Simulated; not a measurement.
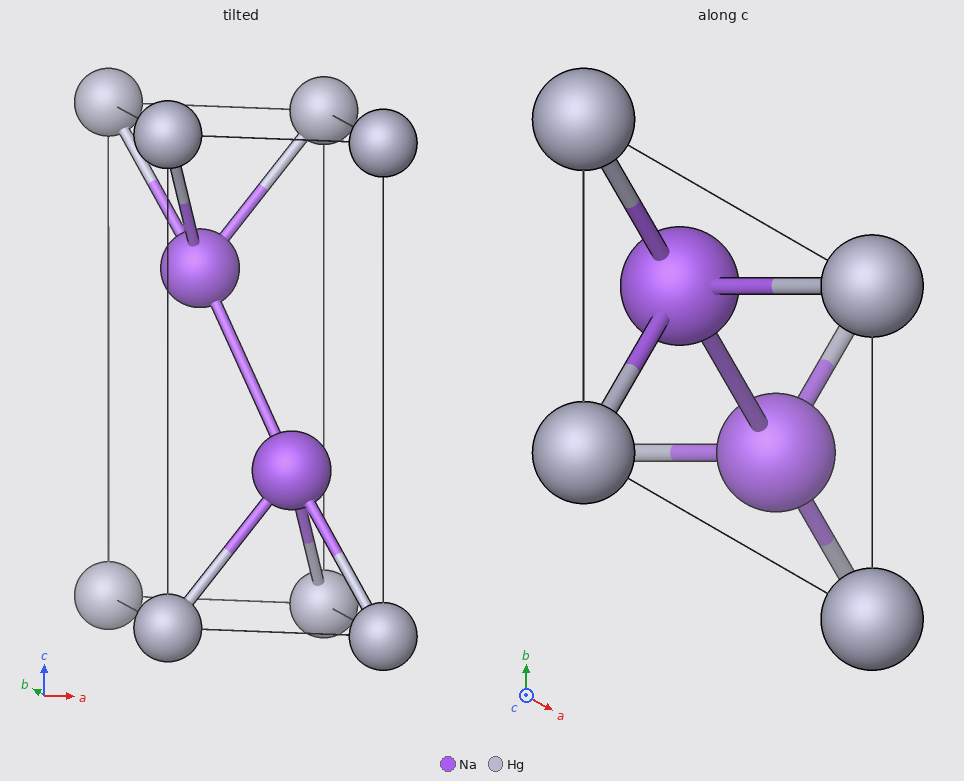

Drawn in the ball-and-stick manner and seen slightly off an axis and along the c axis. The edges of the conventional unit cell are marked. Cell: a = 3.62 Å, b = 3.62 Å, c = 8.12 Å, α = 90.00°, β = 90.00°, γ = 120.00°.

It derives from a random cell made by a generator, so it need not be a real form of the compound. Earlier steps of the study, as a rule a relaxation of our own, may have changed the cell and positions, so they can lie some per cent off the listed ones. It was run through an electronic-structure code as a DFT input.

Explain the picture.

Answer. Chemical formula Na2Hg. It takes space group P-3m1 (No. 164) on a primitive hexagonal lattice. One cell contains 2 Na, 1 Hg, 3 atoms in all. By contacts within bonding range, the coordination numbers are Na 12 and Hg 6.

Setup: DFT PBE, scalar-relativistic, plane waves, PAW; plane-wave cutoff 420 eV, k-mesh 12×12×6, Gaussian smearing of 0.1 eV, no spin polarisation.

What is the band gap, if any?

Answer. A metal: bands cross the Fermi level.

What are the atomic charges by Bader's partition?

Answer. Na +0.38 e; Hg -0.77 e.

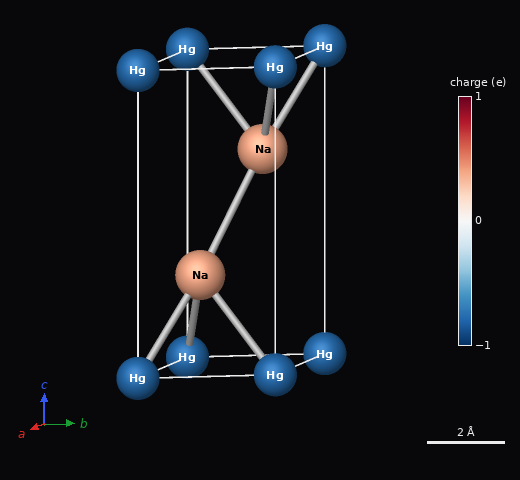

The atoms coloured by those charges. The run's cell of 3 atoms is drawn.

Does this geometry sit at a stationary point of the energy?

Answer. Yes. All forces vanish to within 0.01 eV/Å. The pressure is 0.0 GPa, close to zero.

Run time: the PBE single point behind this (3 atoms in its input) needed 19 s of wall time on one thread of AMD EPYC 9R45 (Zen 5), with a peak memory of 0.61 GiB. Command: `dft run input.yaml --threads 1 --pin off --max-ram 2560MiB --backend cpu --events-out ev --progress --plain --runs-dir out`. The host was shared, so the time is rough. The program was a development build.
